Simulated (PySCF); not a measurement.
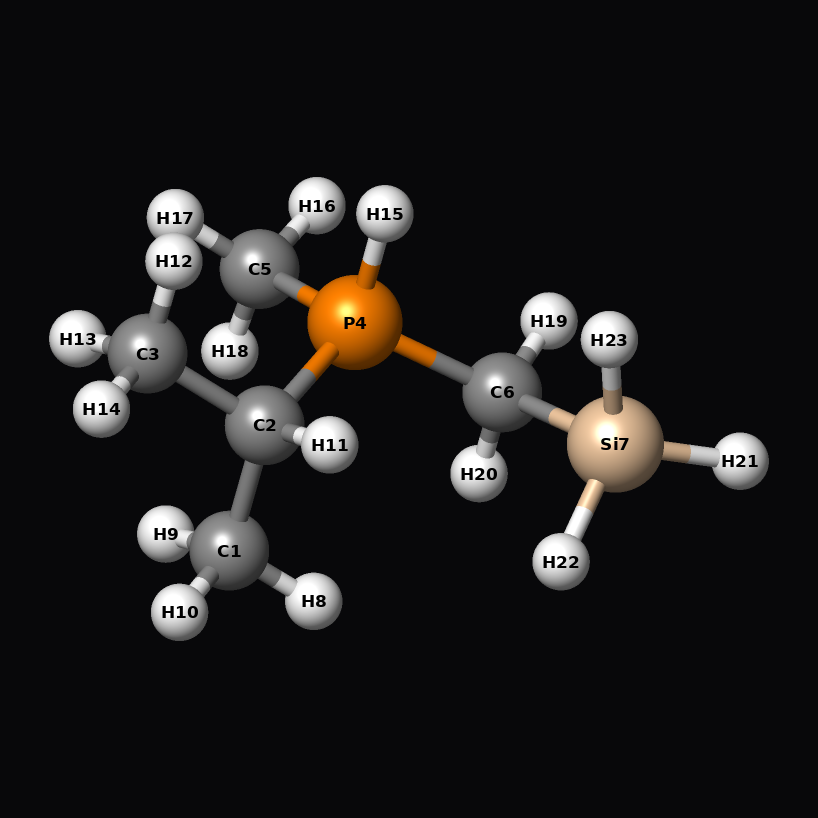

Every bond is drawn as one stick. State: charge +1, singlet. Computed geometry: GFN2-xTB optimisation. No frequency run is at hand to confirm it as a minimum. Method: PBE0/pcSseg-1 (PySCF 2.14.0).

**Which bond between heavy atoms has the lowest Mayer bond order?**

C6–Si7, 0.77, at 1.948 Å.

List the Mayer bond orders of C1–C2, C2–C3, C2–P4, P4–C5, P4–C6, C6–Si7 (bonds between heavy atoms, one of each equivalent set).

```tsv
bond	Mayer order	length (Å)
C1–C2	1.00	1.526
C2–C3	1.01	1.527
C2–P4	0.95	1.834
P4–C5	1.05	1.808
P4–C6	1.06	1.793
C6–Si7	0.77	1.948
```

The geometry is semi-empirical. Around P, Si such bond lengths and angles can be off by a tenth of an ångström or more and by several degrees, and values that hang on the shape move with them.

The PBE0/pcSseg-1 NMR shielding run behind this (23 atoms in its input) took 38 s of wall time on one thread of Arm Neoverse V1, with a peak memory of 1 GiB. The host was shared, so the time is rough.
